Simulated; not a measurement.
**Geometry relaxation, with input and output: Al2SiH6S (part 1 of 2)**

System: Al2SiH6S, SMILES [AlH2][S][AlH][SiH3].
Method: RKS PBE0-D4/def2-SVP.

It belongs to a series of runs on one base structure; here: end point A relaxed.

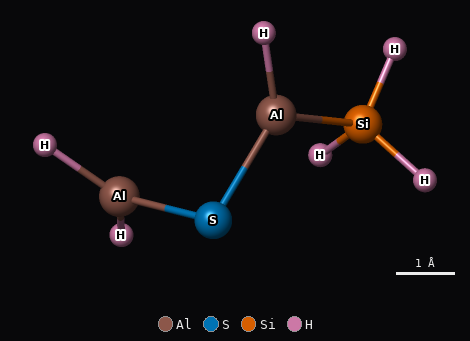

*The starting structure (ball-and-stick view, seen at a tilt). Sticks mark near contacts.*

Bond lengths as drawn: Al–H 1.62 to 1.63 Å, Al–S 2.22 to 2.26 Å, Al–Si 2.31 Å and H–Si 1.46 to 1.54 Å.

### Input
```yaml
crystal:
  periodic: [false, false, false]
  atoms:
    - { symbol: Al, position_ang: [-0.8068, 1.7604, -1.6044] }
    - { symbol: S, position_ang: [0.9541, 2.0653, -0.2839] }
    - { symbol: Al, position_ang: [1.1825, -0.1739, -0.1219] }
    - { symbol: Si, position_ang: [0.1184, -1.3481, 1.5592] }
    - { symbol: H, position_ang: [-0.6701, 1.6885, -3.2162] }
    - { symbol: H, position_ang: [-2.3073, 1.6835, -0.9674] }
    - { symbol: H, position_ang: [2.1656, -0.9567, -1.1445] }
    - { symbol: H, position_ang: [0.3877, -2.776, 1.4469] }
    - { symbol: H, position_ang: [-1.3954, -1.1287, 1.4246] }
    - { symbol: H, position_ang: [0.4545, -0.8654, 2.9105] }
basis:
  gaussian: { orbitals: def2-SVP }
hamiltonian:
  xc: pbe0
  dispersion: d4
relax:
  f_tol: 0.015
  max_steps: 40
```

Run on 2 threads of Intel Xeon (Sapphire Rapids), 16 GiB of memory available, shared host.

Run as:
```bash
dft run input.yaml --threads 2 --pin off --max-ram 3072MiB --backend cpu --events-out ev --progress --plain --runs-dir out
```

### The program's output
```
The last accepted step is kept in [file] (removed where the run ends without a failure and the disk answers)
Engine: dft, x86_64-unknown-linux-gnu
Functional definition: PBE0
  parameter a = 0.25
  parameter kappa = 0.804
  parameter beta = 0.06672455060314922
  exchange = (1 - a)*pbe_x(kappa = kappa, mu = beta*pi^2/3) + a*exact_x
  correlation = pbe_c(beta = beta)
1022 factors; integrals over basis functions are off by at most 6.2e-4 eV
mean field evaluation 1: about -31980.7719 eV, gradient 1.8e1 eV
mean field evaluation 2: about -31980.8816 eV, gradient 1.8e1 eV
mean field evaluation 4: about -31981.9363 eV, gradient 5.2e-1 eV
mean field evaluation 8: about -31981.9360 eV, gradient 7.5e-3 eV
mean field -31981.93601775 eV, -1175.3144705173 hartree, gradient 5.2e-5 eV, S^2 0.000000; 0 other end points of the search recorded, 0 dependent functions left out
the calculation of the forces begins
reference -31981.93605389 eV, -1175.3144718458 hartree; 31, 31 occupied and 71, 71 virtual orbitals, 1022 factors
relax step   1: F+E_penalty+E_count = -31982.15441160 eV  Δ(F+E_penalty+E_count) = +0.000e0 eV  max|allowed force component| = 1.602e0 eV/Å  Δτ_max = 0.0000 Å  (23 SCF iters, accepted)
these checks for a lower state are left out or cut short: starts, cluster_reference, orbital_swaps, neighbouring_geometries, increment
1022 factors; integrals over basis functions are off by at most 7.1e-4 eV
mean field evaluation 16: about -31982.1738 eV, gradient 1.9e-1 eV
mean field -31982.17421925 eV, -1175.3232242613 hartree, gradient 2.4e-5 eV, S^2 0.000000; 0 other end points of the search recorded, 0 dependent functions left out
[... from here on the field's lines of each further geometry are left out, up to the last ...]
relax step   2: F+E_penalty+E_count = -31982.38686420 eV  Δ(F+E_penalty+E_count) = -2.325e-1 eV  max|allowed force component| = 4.872e-1 eV/Å  Δτ_max = 0.1766 Å  (27 SCF iters, accepted)
relax step   3: F+E_penalty+E_count = -31982.42679475 eV  Δ(F+E_penalty+E_count) = -3.993e-2 eV  max|allowed force component| = 1.340e-1 eV/Å  Δτ_max = 0.0527 Å  (24 SCF iters, accepted)
relax step   4: F+E_penalty+E_count = -31982.44240771 eV  Δ(F+E_penalty+E_count) = -1.561e-2 eV  max|allowed force component| = 9.278e-2 eV/Å  Δτ_max = 0.1738 Å  (25 SCF iters, accepted)
relax step   5: F+E_penalty+E_count = -31982.45478708 eV  Δ(F+E_penalty+E_count) = -1.238e-2 eV  max|allowed force component| = 1.173e-1 eV/Å  Δτ_max = 0.1239 Å  (23 SCF iters, accepted)
relax step   6: F+E_penalty+E_count = -31982.46777972 eV  Δ(F+E_penalty+E_count) = -1.299e-2 eV  max|allowed force component| = 1.986e-1 eV/Å  Δτ_max = 0.1950 Å  (25 SCF iters, accepted)
relax step   7: F+E_penalty+E_count = -31982.49548855 eV  Δ(F+E_penalty+E_count) = -2.771e-2 eV  max|allowed force component| = 1.036e-1 eV/Å  Δτ_max = 0.2000 Å  (25 SCF iters, accepted)
relax step   8: F+E_penalty+E_count = -31982.52190679 eV  Δ(F+E_penalty+E_count) = -2.642e-2 eV  max|allowed force component| = 2.345e-1 eV/Å  Δτ_max = 0.1947 Å  (25 SCF iters, accepted)
relax step   9: F+E_penalty+E_count = -31982.54279473 eV  Δ(F+E_penalty+E_count) = -2.089e-2 eV  max|allowed force component| = 3.148e-1 eV/Å  Δτ_max = 0.1950 Å  (25 SCF iters, accepted)
relax step  10: F+E_penalty+E_count = -31982.53769142 eV  Δ(F+E_penalty+E_count) = +5.103e-3 eV  max|allowed force component| = 5.645e-1 eV/Å  Δτ_max = 0.1952 Å  (26 SCF iters, rejected (line search))
relax step  11: F+E_penalty+E_count = -31982.56706798 eV  Δ(F+E_penalty+E_count) = -2.427e-2 eV  max|allowed force component| = 2.174e-1 eV/Å  Δτ_max = 0.0958 Å  (23 SCF iters, accepted)
relax step  12: F+E_penalty+E_count = -31982.58450756 eV  Δ(F+E_penalty+E_count) = -1.744e-2 eV  max|allowed force component| = 1.182e-1 eV/Å  Δτ_max = 0.0975 Å  (23 SCF iters, accepted)
relax step  13: F+E_penalty+E_count = -31982.60778866 eV  Δ(F+E_penalty+E_count) = -2.328e-2 eV  max|allowed force component| = 1.390e-1 eV/Å  Δτ_max = 0.1464 Å  (22 SCF iters, accepted)
relax step  14: F+E_penalty+E_count = -31982.63701074 eV  Δ(F+E_penalty+E_count) = -2.922e-2 eV  max|allowed force component| = 1.306e-1 eV/Å  Δτ_max = 0.1986 Å  (25 SCF iters, accepted)
relax step  15: F+E_penalty+E_count = -31982.66328482 eV  Δ(F+E_penalty+E_count) = -2.627e-2 eV  max|allowed force component| = 2.108e-1 eV/Å  Δτ_max = 0.1970 Å  (25 SCF iters, accepted)
relax step  16: F+E_penalty+E_count = -31982.69017436 eV  Δ(F+E_penalty+E_count) = -2.689e-2 eV  max|allowed force component| = 1.651e-1 eV/Å  Δτ_max = 0.2000 Å  (22 SCF iters, accepted)
relax step  17: F+E_penalty+E_count = -31982.71676292 eV  Δ(F+E_penalty+E_count) = -2.659e-2 eV  max|allowed force component| = 1.298e-1 eV/Å  Δτ_max = 0.1980 Å  (24 SCF iters, accepted)
relax step  18: F+E_penalty+E_count = -31982.72066135 eV  Δ(F+E_penalty+E_count) = -3.898e-3 eV  max|allowed force component| = 3.372e-1 eV/Å  Δτ_max = 0.1921 Å  (23 SCF iters, accepted)
relax step  19: F+E_penalty+E_count = -31982.75084670 eV  Δ(F+E_penalty+E_count) = -3.019e-2 eV  max|allowed force component| = 1.405e-1 eV/Å  Δτ_max = 0.2000 Å  (26 SCF iters, accepted)
relax step  20: F+E_penalty+E_count = -31982.76469579 eV  Δ(F+E_penalty+E_count) = -1.385e-2 eV  max|allowed force component| = 1.454e-1 eV/Å  Δτ_max = 0.1795 Å  (22 SCF iters, accepted)
relax step  21: F+E_penalty+E_count = -31982.77779621 eV  Δ(F+E_penalty+E_count) = -1.310e-2 eV  max|allowed force component| = 3.989e-1 eV/Å  Δτ_max = 0.1950 Å  (23 SCF iters, accepted)
relax step  22: F+E_penalty+E_count = -31982.80533542 eV  Δ(F+E_penalty+E_count) = -2.754e-2 eV  max|allowed force component| = 5.185e-1 eV/Å  Δτ_max = 0.1965 Å  (23 SCF iters, accepted)
relax step  23: F+E_penalty+E_count = -31982.85607573 eV  Δ(F+E_penalty+E_count) = -5.074e-2 eV  max|allowed force component| = 4.356e-1 eV/Å  Δτ_max = 0.1937 Å  (26 SCF iters, accepted)
relax step  24: F+E_penalty+E_count = -31982.85546488 eV  Δ(F+E_penalty+E_count) = +6.108e-4 eV  max|allowed force component| = 4.394e-1 eV/Å  Δτ_max = 0.1920 Å  (27 SCF iters, rejected (line search))
relax step  25: F+E_penalty+E_count = -31982.88224167 eV  Δ(F+E_penalty+E_count) = -2.617e-2 eV  max|allowed force component| = 8.055e-2 eV/Å  Δτ_max = 0.0931 Å  (23 SCF iters, accepted)
relax step  26: F+E_penalty+E_count = -31982.88195203 eV  Δ(F+E_penalty+E_count) = +2.896e-4 eV  max|allowed force component| = 8.972e-2 eV/Å  Δτ_max = 0.0585 Å  (23 SCF iters, rejected (line search))
relax step  27: F+E_penalty+E_count = -31982.88441680 eV  Δ(F+E_penalty+E_count) = -2.175e-3 eV  max|allowed force component| = 1.391e-2 eV/Å  Δτ_max = 0.0284 Å  (23 SCF iters, accepted)
relax step  28: F+E_penalty+E_count = -31982.88461984 eV  Δ(F+E_penalty+E_count) = -2.030e-4 eV  max|allowed force component| = 1.814e-2 eV/Å  Δτ_max = 0.0135 Å  (21 SCF iters, accepted)
relax step  29: F+E_penalty+E_count = -31982.88513882 eV  Δ(F+E_penalty+E_count) = -5.190e-4 eV  max|allowed force component| = 2.111e-2 eV/Å  Δτ_max = 0.0346 Å  (22 SCF iters, accepted)
relax step  30: F+E_penalty+E_count = -31982.88572431 eV  Δ(F+E_penalty+E_count) = -5.855e-4 eV  max|allowed force component| = 3.633e-2 eV/Å  Δτ_max = 0.0650 Å  (23 SCF iters, accepted)
relax step  31: F+E_penalty+E_count = -31982.88589162 eV  Δ(F+E_penalty+E_count) = -1.673e-4 eV  max|allowed force component| = 1.819e-2 eV/Å  Δτ_max = 0.0175 Å  (22 SCF iters, accepted)
the calculation of the forces begins
reference -31982.63875442 eV, -1175.3402956136 hartree; 31, 31 occupied and 71, 71 virtual orbitals, 1022 factors
relax step  32: F+E_penalty+E_count = -31982.88597007 eV  Δ(F+E_penalty+E_count) = -7.845e-5 eV  max|allowed force component| = 6.960e-3 eV/Å  Δτ_max = 0.0100 Å  (22 SCF iters, accepted)
```

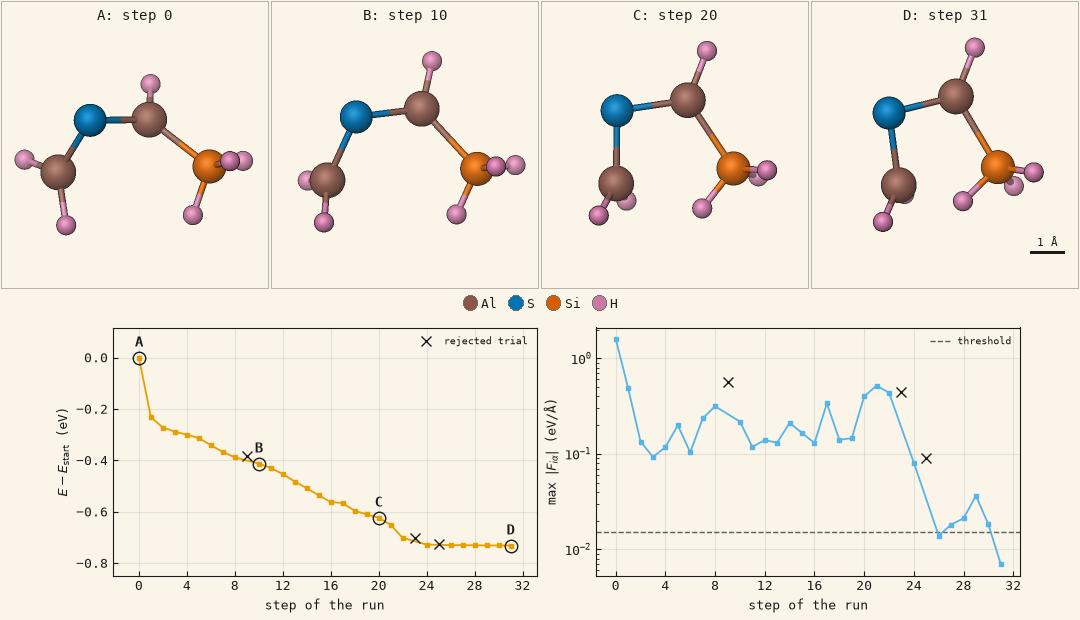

*Frames of the relaxation (ball-and-stick view, seen at a tilt) above the curves, on which the letters mark them (the first geometry is step 0 here and step 1 in the log).*

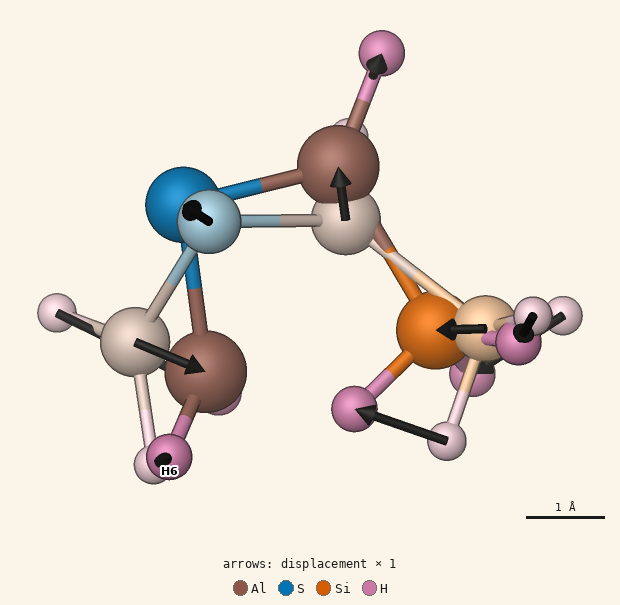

*Start (faint) and end (solid) with the displacements as black arrows, at true length (ball-and-stick view, seen at a tilt). The two geometries are laid on each other by the best rigid fit.*

The energy falls by 0.732 eV in 31 geometry steps. Largest force component: 1.6 eV/Å at the start, 0.007 eV/Å at the end. The line search rejected the trial steps at points 9, 23, 25 (counted from 0) and went back. H5 moves most after the best rigid fit: 2.34 Å. By element the largest moves are H 2.34 Å, Al 0.99 Å, S 0.74 Å, Si 0.71 Å. Among the contacts that change: Al3–Si4 2.310 → 2.460 Å, S2–Al3 2.257 → 2.158 Å, Al1–H6 1.632 → 1.585 Å, Al3–H7 1.620 → 1.582 Å. Among the angles that change: S2–Al3–Si4 120.7° → 106.6°, Al3–Si4–H8 110.9° → 121.2°, Si4–Al3–H7 119.6° → 127.3°. (Atoms are counted from 1 in the order of the input.)

```
1022 factors; integrals over basis functions are off by at most 1.0e-3 eV
mean field -31982.63871932 eV, -1175.3402943237 hartree, gradient 1.3e-5 eV, S^2 0.000000; 1 other end points of the search recorded, 0 dependent functions left out
the calculation of the forces begins
reference -31982.63875442 eV, -1175.3402956136 hartree; 31, 31 occupied and 71, 71 virtual orbitals, 1022 factors
Total energy: -31982.88600517 eV, -1175.3493819112 hartree
Atom 0 at    -0.991047     1.098502    -0.949799 Å, force     0.001601     0.004195     0.006960 eV/Å
Atom 1 at     1.140640     1.809761    -1.078849 Å, force    -0.000199    -0.002947    -0.001731 eV/Å
Atom 2 at     1.858939    -0.017522    -0.184196 Å, force    -0.000700     0.002595     0.001188 eV/Å
Atom 3 at    -0.061223    -1.037674     0.967256 Å, force    -0.000365    -0.001006    -0.001950 eV/Å
Atom 4 at    -1.348219    -0.151412    -1.867329 Å, force    -0.000247    -0.000176     0.000910 eV/Å
Atom 5 at    -2.063994     2.127176    -0.400185 Å, force     0.002431    -0.002459    -0.004439 eV/Å
Atom 6 at     3.360028    -0.515376    -0.168423 Å, force    -0.003798     0.001704    -0.000669 eV/Å
Atom 7 at    -0.650317    -2.326457     0.497179 Å, force    -0.000489    -0.000555    -0.000006 eV/Å
Atom 8 at    -1.173641     0.001581     0.724368 Å, force     0.000988    -0.000453    -0.001552 eV/Å
Atom 9 at     0.012034    -1.039679     2.462878 Å, force     0.000777    -0.000899     0.001289 eV/Å
Dipole moment:     0.118018    -0.426906     0.287665 e Å
```

### Trajectory as extended XYZ (Å, eV, eV/Å), 32 frames, from step=1 to step=32
```
10
Properties=species:S:1:pos:R:3:forces:R:3 step=1 energy=-31982.15441
Al   -0.8068    1.7604   -1.6044   -0.5195   0.4415  -0.1479
S     0.9541    2.0653   -0.2839   -0.3686  -0.9190  -0.3343
Al    1.1825   -0.1739   -0.1219    1.2698   0.9542  -0.9985
Si    0.1184   -1.3481    1.5592   -1.6020   0.1056   0.6063
H    -0.6701    1.6885   -3.2162    0.0940  -0.0280   0.4409
H    -2.3073    1.6835   -0.9674    0.5607  -0.0235  -0.1355
H     2.1656   -0.9567   -1.1445   -0.2414   0.2804   0.1228
H     0.3877   -2.7760    1.4469    0.1192  -0.7664   0.0235
H    -1.3954   -1.1287    1.4246    0.4959  -0.1456   0.0115
H     0.4545   -0.8654    2.9105    0.1918   0.1009   0.4112
10
Properties=species:S:1:pos:R:3:forces:R:3 step=2 energy=-31982.38686
Al   -0.8929    1.8892   -1.6892    0.2429  -0.3044   0.1566
S     0.8976    1.9760   -0.3881   -0.1257  -0.3205  -0.0386
Al    1.3069   -0.2004   -0.1037   -0.0789   0.4488  -0.4872
Si    0.0888   -1.3878    1.6274   -0.2648   0.0439   0.0767
H    -0.6557    1.7588   -3.2577   -0.1004   0.1404   0.0764
H    -2.3190    1.7517   -0.9980    0.0382   0.1365  -0.0958
H     2.2394   -0.8833   -1.2087    0.0143   0.0121   0.2030
H     0.3506   -2.8486    1.5524    0.0551  -0.2290   0.0335
H    -1.4023   -1.2000    1.4814    0.1952   0.0472  -0.0347
H     0.4698   -0.9066    2.9871    0.0243   0.0250   0.1102
10
Properties=species:S:1:pos:R:3:forces:R:3 step=3 energy=-31982.42679
Al   -0.8927    1.8715   -1.6965    0.0608  -0.0769   0.0296
S     0.8813    1.9612   -0.3988   -0.0565  -0.1340  -0.0067
Al    1.2847   -0.1936   -0.1346    0.0000   0.0347  -0.0304
Si    0.1017   -1.4065    1.6445    0.0270   0.0289  -0.0431
H    -0.6783    1.8024   -3.2659   -0.0351   0.0609   0.0057
H    -2.3265    1.7929   -1.0286   -0.0212   0.0607  -0.0168
H     2.2574   -0.8876   -1.1845    0.0289   0.0022   0.0607
H     0.3557   -2.8824    1.5925   -0.0036   0.0077  -0.0047
H    -1.3712   -1.1849    1.4610    0.0040  -0.0092   0.0239
H     0.4712   -0.9241    3.0139   -0.0043   0.0249  -0.0182
10
Properties=species:S:1:pos:R:3:forces:R:3 step=4 energy=-31982.44241
Al   -0.9302    1.8440   -1.6496   -0.0575   0.0656  -0.0229
S     0.8749    1.9050   -0.3958   -0.0419  -0.0928  -0.0695
Al    1.3417   -0.2353   -0.1630    0.0164  -0.0185   0.0343
Si    0.0966   -1.3909    1.6013    0.0179  -0.0790  -0.0436
H    -0.7453    1.7843   -3.2230   -0.0004  -0.0140  -0.0007
H    -2.3812    1.8857   -1.0025    0.0911   0.0151   0.0315
H     2.4085   -0.9381   -1.1152   -0.0108   0.0879   0.0482
H     0.3441   -2.8699    1.5949   -0.0176   0.0158   0.0288
H    -1.3732   -1.1712    1.3962   -0.0019   0.0058   0.0046
H     0.4472   -0.8648    2.9597    0.0047   0.0142  -0.0108
10
Properties=species:S:1:pos:R:3:forces:R:3 step=5 energy=-31982.45479
Al   -0.9606    1.8470   -1.6491   -0.0932   0.0908   0.0227
S     0.8605    1.8596   -0.4194   -0.0200  -0.0421  -0.0780
Al    1.3716   -0.2647   -0.1704    0.0475  -0.0768   0.0228
Si    0.0947   -1.4077    1.5811    0.0383  -0.0988  -0.0178
H    -0.8009    1.7803   -3.2243    0.0013  -0.0390  -0.0055
H    -2.3972    1.9715   -0.9755    0.1173  -0.0048   0.0060
H     2.5183   -0.9319   -1.0580   -0.0555   0.1005   0.0671
H     0.3233   -2.8915    1.6298   -0.0113   0.0695   0.0082
H    -1.3702   -1.1751    1.3643   -0.0208   0.0058  -0.0035
H     0.4437   -0.8386    2.9244   -0.0036  -0.0052  -0.0222
10
Properties=species:S:1:pos:R:3:forces:R:3 step=6 energy=-31982.46778
Al   -1.0044    1.8646   -1.6516   -0.1211   0.0494   0.1057
S     0.8495    1.7948   -0.4726   -0.0151   0.0000  -0.0979
Al    1.4106   -0.3092   -0.1744    0.1733  -0.0773  -0.0594
Si    0.0863   -1.4350    1.5509    0.0363  -0.0886   0.0287
H    -0.8966    1.7426   -3.2296   -0.0106  -0.0386   0.0242
H    -2.4037    2.1099   -0.9217    0.1735  -0.0146  -0.0631
H     2.6825   -0.9025   -0.9572   -0.1986   0.1116   0.1365
H     0.2981   -2.9191    1.6643   -0.0131   0.1054  -0.0139
H    -1.3736   -1.1841    1.3204   -0.0111  -0.0093  -0.0150
H     0.4345   -0.8130    2.8744   -0.0136  -0.0379  -0.0458
10
Properties=species:S:1:pos:R:3:forces:R:3 step=7 energy=-31982.49549
Al   -1.0228    1.8578   -1.6240   -0.0748  -0.0040   0.0568
S     0.8889    1.7953   -0.5455    0.0246   0.0055  -0.0596
Al    1.4503   -0.2938   -0.1586    0.0824  -0.0214  -0.0562
Si    0.0737   -1.4337    1.5151    0.0217  -0.0332   0.0038
H    -1.0056    1.5803   -3.1873   -0.0175  -0.0291   0.0433
H    -2.3597    2.2406   -0.8511    0.1036   0.0042  -0.0374
H     2.7637   -0.8696   -0.8629   -0.1032   0.0677   0.0934
H     0.2900   -2.9140    1.6182   -0.0091   0.0392  -0.0145
H    -1.3802   -1.1856    1.2455   -0.0124  -0.0089  -0.0089
H     0.3849   -0.8285    2.8535   -0.0154  -0.0199  -0.0207
10
Properties=species:S:1:pos:R:3:forces:R:3 step=8 energy=-31982.52191
Al   -1.0319    1.8352   -1.5896   -0.0563   0.0034  -0.0802
S     0.9430    1.8129   -0.6217   -0.0185  -0.0529  -0.0530
Al    1.4738   -0.2688   -0.1514    0.0210   0.0652  -0.0211
Si    0.0581   -1.4274    1.4789   -0.0166   0.0182  -0.0216
H    -1.1003    1.4184   -3.1352   -0.0316   0.0099   0.2345
H    -2.3072    2.3489   -0.7841    0.1220  -0.0312  -0.0713
H     2.8225   -0.8301   -0.7751   -0.0060   0.0124   0.0504
H     0.2825   -2.9043    1.5626    0.0032  -0.0200  -0.0169
H    -1.3935   -1.1898    1.1844   -0.0061  -0.0014  -0.0062
H     0.3362   -0.8461    2.8342   -0.0109  -0.0036  -0.0146
10
Properties=species:S:1:pos:R:3:forces:R:3 step=9 energy=-31982.54280
Al   -1.0309    1.8493   -1.5589   -0.0930  -0.2623  -0.1512
S     0.9924    1.8212   -0.6890   -0.0199   0.0078  -0.0630
Al    1.5085   -0.2446   -0.1437   -0.0562   0.0236  -0.0333
Si    0.0382   -1.4159    1.4328   -0.0052   0.0428  -0.0205
H    -1.1997    1.2715   -3.0542    0.0227   0.1310   0.3148
H    -2.2734    2.4108   -0.7370    0.1461   0.0392  -0.0555
H     2.8887   -0.8184   -0.6800    0.0051   0.0473   0.0461
H     0.2725   -2.8915    1.5026    0.0015  -0.0277  -0.0131
H    -1.4141   -1.1854    1.1334    0.0139   0.0093  -0.0242
H     0.3010   -0.8480    2.7968   -0.0150  -0.0110  -0.0001
```

Time and hardware: the PBE0-D4/def2-SVP relaxation behind this (10 atoms in its input) took 56 s of wall time on 2 threads of Intel Xeon Platinum 8488C (Sapphire Rapids). The machine was shared with other jobs. The program was a development build.
